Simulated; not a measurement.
Geometry relaxation, with input and output: CH$_{6}$BN

CH$_{6}$BN, computed with HF/6-31G*, RHF.

The geometry comes from this level: PBE0-D4/def2-TZVP. Figures and captions count atoms from 1; the log counts them from 0 in places.

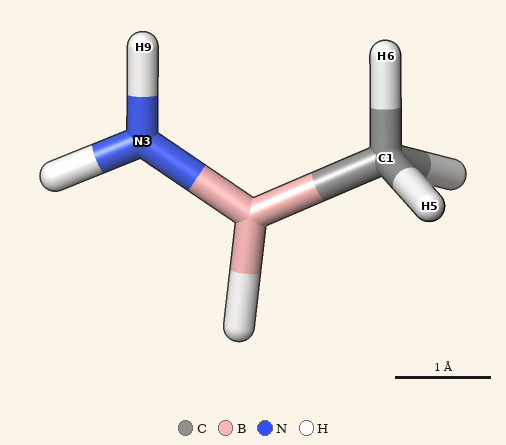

The starting structure (stick view, seen at a tilt; atoms are numbered from 1 in the order of the input). Bond lengths as drawn: B–C 1.57 Å, B–H 1.20 Å, B–N 1.39 Å, C–H 1.09 to 1.10 Å and H–N 1.01 Å.

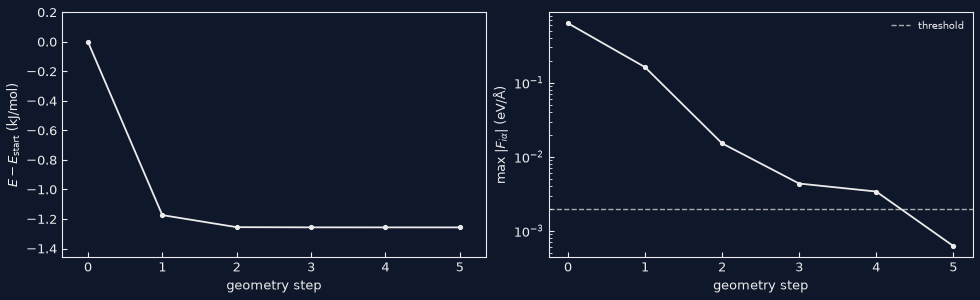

Progress of the relaxation, step by step (the first geometry is step 0 here and step 1 in the log).

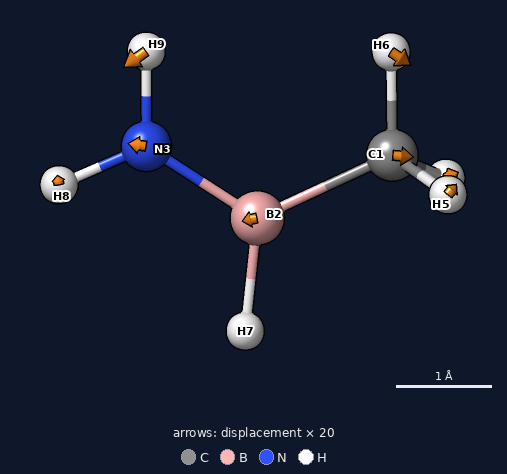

The starting structure with the displacements as orange arrows, magnified 20 times (ball-and-stick view, seen on its broad side). The two geometries are laid on each other by the best rigid fit. Over 5 geometry steps the energy falls by 1.26 kJ/mol. Largest force component: 0.64 eV/Å at the start, 0.00063 eV/Å at the end. The atom that moves furthest after the best rigid fit is H9 (0.015 Å). By element the largest moves are H 0.015 Å, C 0.012 Å, N 0.010 Å, B 0.009 Å. Among the contacts that change: C1–B2 1.568 → 1.587 Å, N3–H8 1.005 → 0.995 Å, C1–H4 1.096 → 1.089 Å, C1–H6 1.094 → 1.088 Å. (Atoms are counted from 1 in the order of the input.)

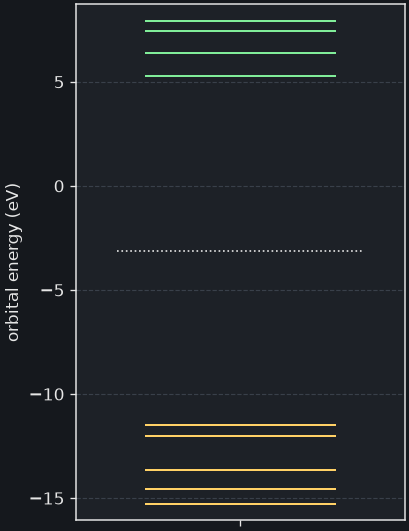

Orbital energies near the frontier; the dotted line parts filled from empty levels, and levels within 0.02 eV of each other stand side by side. Highest filled −11.50 eV, lowest empty 5.27 eV, 16.77 eV apart.

The input and output of the run follow.

### Input
```yaml
crystal:
  periodic: [false, false, false]
  atoms:
    - {symbol: C, position_ang: [-0.665300, 0.757700, -0.590300]}
    - {symbol: B, position_ang: [0.459400, -0.282900, -0.256200]}
    - {symbol: N, position_ang: [0.592800, -0.842800, 1.010700]}
    - {symbol: H, position_ang: [-1.291900, 0.390800, -1.410600]}
    - {symbol: H, position_ang: [-0.224600, 1.692200, -0.954300]}
    - {symbol: H, position_ang: [-1.319900, 0.998900, 0.252300]}
    - {symbol: H, position_ang: [1.248800, -0.632800, -1.092800]}
    - {symbol: H, position_ang: [1.306200, -1.511000, 1.244900]}
    - {symbol: H, position_ang: [-0.016800, -0.616400, 1.779200]}
basis:
  gaussian:
    orbitals: "6-31G*"
hamiltonian:
  xc: hf
relax:
  f_tol: 0.002
output:
  orbitals: {seedname: orbitals}
```

Command:
```bash
dft run in.yaml --threads 1 --pin off --max-ram 3480MiB --events-out events.jsonl --progress --plain --runs-dir runs
```

### Output
```
The last accepted step is kept in runs//last_step.txt (removed where the run ends without a failure and the disk answers)
Functional definition: HF
  name "HF"
  exchange = exact_x
  correlation = 0
692 factors; integrals over basis functions are off by at most 3.5e-4 eV
mean field evaluation 1: about -3277.6385 eV, gradient 3.1e1 eV
mean field evaluation 2: about -3277.6369 eV, gradient 3.1e1 eV
mean field evaluation 4: about -3279.9820 eV, gradient 2.8e0 eV
mean field evaluation 8: about -3280.0075 eV, gradient 2.2e-2 eV
mean field -3280.00748843 eV, -120.5380519308 hartree, gradient 1.3e-5 eV, S^2 0.000000; 0 other end points of the search recorded, 0 dependent functions left out
the calculation of the forces begins
reference -3280.00748843 eV, -120.5380519308 hartree; 12, 12 occupied and 45, 45 virtual orbitals, 692 factors
relax step   1: F+E_penalty+E_count = -3280.00748843 eV  Δ(F+E_penalty+E_count) = +0.000e0 eV  max|allowed force component| = 6.370e-1 eV/Å  Δτ_max = 0.0000 Å  (24 SCF iters, accepted)
these checks for a lower state are left out or cut short: starts, cluster_reference, orbital_swaps, neighbouring_geometries, increment
692 factors; integrals over basis functions are off by at most 3.5e-4 eV
mean field -3280.01964921 eV, -120.5384988312 hartree, gradient 1.1e-5 eV, S^2 0.000000; 0 other end points of the search recorded, 0 dependent functions left out
the calculation of the forces begins
reference -3280.01964921 eV, -120.5384988312 hartree; 12, 12 occupied and 45, 45 virtual orbitals, 692 factors
relax step   2: F+E_penalty+E_count = -3280.01964921 eV  Δ(F+E_penalty+E_count) = -1.216e-2 eV  max|allowed force component| = 1.627e-1 eV/Å  Δτ_max = 0.0146 Å  (23 SCF iters, accepted)
these checks for a lower state are left out or cut short: starts, cluster_reference, orbital_swaps, neighbouring_geometries, increment
692 factors; integrals over basis functions are off by at most 3.5e-4 eV
mean field evaluation 16: about -3280.0224 eV, gradient 2.8e-1 eV
mean field -3280.02049454 eV, -120.5385298966 hartree, gradient 1.1e-5 eV, S^2 0.000000; 0 other end points of the search recorded, 0 dependent functions left out
the calculation of the forces begins
reference -3280.02049454 eV, -120.5385298966 hartree; 12, 12 occupied and 45, 45 virtual orbitals, 692 factors
relax step   3: F+E_penalty+E_count = -3280.02049454 eV  Δ(F+E_penalty+E_count) = -8.453e-4 eV  max|allowed force component| = 1.524e-2 eV/Å  Δτ_max = 0.0031 Å  (23 SCF iters, accepted)
these checks for a lower state are left out or cut short: starts, cluster_reference, orbital_swaps, neighbouring_geometries, increment
692 factors; integrals over basis functions are off by at most 3.5e-4 eV
mean field -3280.02050843 eV, -120.5385304070 hartree, gradient 1.5e-5 eV, S^2 0.000000; 0 other end points of the search recorded, 0 dependent functions left out
the calculation of the forces begins
reference -3280.02050843 eV, -120.5385304070 hartree; 12, 12 occupied and 45, 45 virtual orbitals, 692 factors
relax step   4: F+E_penalty+E_count = -3280.02050843 eV  Δ(F+E_penalty+E_count) = -1.389e-5 eV  max|allowed force component| = 4.367e-3 eV/Å  Δτ_max = 0.0014 Å  (17 SCF iters, accepted)
these checks for a lower state are left out or cut short: starts, cluster_reference, orbital_swaps, neighbouring_geometries, increment
692 factors; integrals over basis functions are off by at most 3.5e-4 eV
mean field -3280.02051008 eV, -120.5385304679 hartree, gradient 1.7e-5 eV, S^2 0.000000; 0 other end points of the search recorded, 0 dependent functions left out
the calculation of the forces begins
reference -3280.02051008 eV, -120.5385304679 hartree; 12, 12 occupied and 45, 45 virtual orbitals, 692 factors
relax step   5: F+E_penalty+E_count = -3280.02051008 eV  Δ(F+E_penalty+E_count) = -1.656e-6 eV  max|allowed force component| = 3.408e-3 eV/Å  Δτ_max = 0.0010 Å  (16 SCF iters, accepted)
these checks for a lower state are left out or cut short: starts, cluster_reference, orbital_swaps, neighbouring_geometries, increment
692 factors; integrals over basis functions are off by at most 3.5e-4 eV
mean field evaluation 32: about -3280.0205 eV, gradient 1.1e-5 eV
mean field -3280.02051138 eV, -120.5385305156 hartree, gradient 1.1e-5 eV, S^2 0.000000; 0 other end points of the search recorded, 0 dependent functions left out
the calculation of the forces begins
reference -3280.02051138 eV, -120.5385305156 hartree; 12, 12 occupied and 45, 45 virtual orbitals, 692 factors
relax step   6: F+E_penalty+E_count = -3280.02051138 eV  Δ(F+E_penalty+E_count) = -1.300e-6 eV  max|allowed force component| = 6.283e-4 eV/Å  Δτ_max = 0.0007 Å  (16 SCF iters, accepted)
692 factors; integrals over basis functions are off by at most 3.5e-4 eV
mean field -3280.02051138 eV, -120.5385305156 hartree, gradient 1.1e-5 eV, S^2 0.000000; 1 other end points of the search recorded, 0 dependent functions left out
the calculation of the forces begins
reference -3280.02051138 eV, -120.5385305156 hartree; 12, 12 occupied and 45, 45 virtual orbitals, 692 factors
Total energy: -3280.02051138 eV, -120.5385305156 hartree
Atom 0 at    -0.670711     0.764517    -0.598150 Å, force    -0.000157     0.000131    -0.000089 eV/Å
Atom 1 at     0.464466    -0.288961    -0.252801 Å, force    -0.000322    -0.000023     0.000628 eV/Å
Atom 2 at     0.597161    -0.848457     1.018037 Å, force    -0.000130     0.000088     0.000278 eV/Å
Atom 3 at    -1.295685     0.398298    -1.411062 Å, force     0.000354     0.000113     0.000209 eV/Å
Atom 4 at    -0.231463     1.695385    -0.953185 Å, force    -0.000093    -0.000337     0.000133 eV/Å
Atom 5 at    -1.321786     1.002867     0.239777 Å, force     0.000139    -0.000088    -0.000284 eV/Å
Atom 6 at     1.247449    -0.634485    -1.089677 Å, force     0.000116     0.000013    -0.000460 eV/Å
Atom 7 at     1.303613    -1.510113     1.249715 Å, force     0.000102    -0.000025    -0.000282 eV/Å
Atom 8 at    -0.004344    -0.625352     1.780245 Å, force    -0.000010     0.000127    -0.000133 eV/Å
Dipole moment:     0.001043    -0.107885     0.301687 e Å
```

### Trajectory as extended XYZ (Å, eV, eV/Å), 6 frames, from step=1 to step=6
```
9
Properties=species:S:1:pos:R:3:forces:R:3 step=1 energy=-3280.00749
C    -0.6653    0.7577   -0.5903   -0.4415   0.4559  -0.2720
B     0.4594   -0.2829   -0.2562    0.3821  -0.2910  -0.0592
N     0.5928   -0.8428    1.0107    0.0617  -0.2772   0.6370
H    -1.2919    0.3908   -1.4106    0.0969   0.0778   0.1913
H    -0.2246    1.6922   -0.9543   -0.1073  -0.1721   0.1043
H    -1.3199    0.9989    0.2523    0.1348  -0.0440  -0.1892
H     1.2488   -0.6328   -1.0928   -0.0944   0.0569   0.0575
H     1.3062   -1.5110    1.2449   -0.3664   0.3333  -0.0937
H    -0.0168   -0.6164    1.7792    0.3341  -0.1396  -0.3760
9
Properties=species:S:1:pos:R:3:forces:R:3 step=2 energy=-3280.01965
C    -0.6685    0.7624   -0.5967   -0.1627   0.1581  -0.0704
B     0.4621   -0.2867   -0.2519    0.1501  -0.1135  -0.0297
N     0.5970   -0.8485    1.0171   -0.0182  -0.0274   0.1207
H    -1.2953    0.3972   -1.4110    0.0365   0.0039   0.0485
H    -0.2311    1.6948   -0.9554   -0.0097  -0.0522   0.0288
H    -1.3214    1.0038    0.2405    0.0276  -0.0125  -0.0290
H     1.2469   -0.6325   -1.0894   -0.0252   0.0136   0.0189
H     1.3044   -1.5114    1.2489   -0.0551   0.0550  -0.0256
H    -0.0055   -0.6255    1.7809    0.0567  -0.0251  -0.0622
9
Properties=species:S:1:pos:R:3:forces:R:3 step=3 energy=-3280.02050
C    -0.6706    0.7645   -0.5976   -0.0129   0.0110  -0.0082
B     0.4644   -0.2887   -0.2527    0.0152  -0.0116   0.0056
N     0.5974   -0.8489    1.0178   -0.0109   0.0089  -0.0014
H    -1.2958    0.3977   -1.4101    0.0000  -0.0013  -0.0012
H    -0.2316    1.6949   -0.9542    0.0024   0.0001   0.0001
H    -1.3221    1.0046    0.2395    0.0056  -0.0056   0.0025
H     1.2479   -0.6338   -1.0896   -0.0051   0.0035   0.0015
H     1.3037   -1.5102    1.2502    0.0088  -0.0071  -0.0035
H    -0.0047   -0.6264    1.7796   -0.0031   0.0021   0.0046
9
Properties=species:S:1:pos:R:3:forces:R:3 step=4 energy=-3280.02051
C    -0.6707    0.7646   -0.5981    0.0014   0.0011   0.0010
B     0.4648   -0.2886   -0.2526    0.0001  -0.0044  -0.0018
N     0.5972   -0.8488    1.0180   -0.0036   0.0041   0.0010
H    -1.2959    0.3977   -1.4106    0.0007  -0.0006   0.0003
H    -0.2317    1.6952   -0.9539   -0.0001   0.0006   0.0000
H    -1.3216    1.0033    0.2398   -0.0007   0.0002   0.0008
H     1.2477   -0.6337   -1.0897    0.0007  -0.0004   0.0002
H     1.3031   -1.5109    1.2499    0.0028   0.0001  -0.0024
H    -0.0042   -0.6253    1.7801   -0.0013  -0.0007   0.0008
9
Properties=species:S:1:pos:R:3:forces:R:3 step=5 energy=-3280.02051
C    -0.6707    0.7646   -0.5981    0.0009  -0.0033   0.0004
B     0.4645   -0.2890   -0.2528    0.0013   0.0034  -0.0003
N     0.5971   -0.8486    1.0180   -0.0017  -0.0002   0.0019
H    -1.2959    0.3980   -1.4106   -0.0005   0.0007  -0.0001
H    -0.2315    1.6953   -0.9538    0.0001  -0.0004   0.0003
H    -1.3213    1.0032    0.2400   -0.0010   0.0007  -0.0001
H     1.2476   -0.6340   -1.0898    0.0004  -0.0013  -0.0002
H     1.3036   -1.5101    1.2500   -0.0006   0.0004  -0.0018
H    -0.0048   -0.6257    1.7799    0.0010   0.0000  -0.0003
9
Properties=species:S:1:pos:R:3:forces:R:3 step=6 energy=-3280.02051
C    -0.6707    0.7645   -0.5981   -0.0002   0.0001  -0.0001
B     0.4645   -0.2890   -0.2528   -0.0003   0.0000   0.0006
N     0.5972   -0.8485    1.0180   -0.0001   0.0001   0.0003
H    -1.2957    0.3983   -1.4111    0.0004   0.0001   0.0002
H    -0.2315    1.6954   -0.9532   -0.0001  -0.0003   0.0001
H    -1.3218    1.0029    0.2398    0.0001  -0.0001  -0.0003
H     1.2474   -0.6345   -1.0897    0.0001   0.0000  -0.0005
H     1.3036   -1.5101    1.2497    0.0001   0.0000  -0.0003
H    -0.0043   -0.6254    1.7802    0.0000   0.0001  -0.0001
```

### Summary

| quantity | value |
| --- | --- |
| outcome | converged |
| total energy | −120.538531 hartree |
| basis functions | 57 |
| largest force | 0.001 eV/Å |
| SCF solution under orbital rotations | stable |
| HOMO | −11.50 eV |
| LUMO | 5.27 eV |
| dipole moment | 1.54 D |
| hardware | 1 thread of Arm Neoverse V1, 112 GiB of memory available, shared host |
| wall time | 6.6 s |
| peak memory | 0.11 GiB |
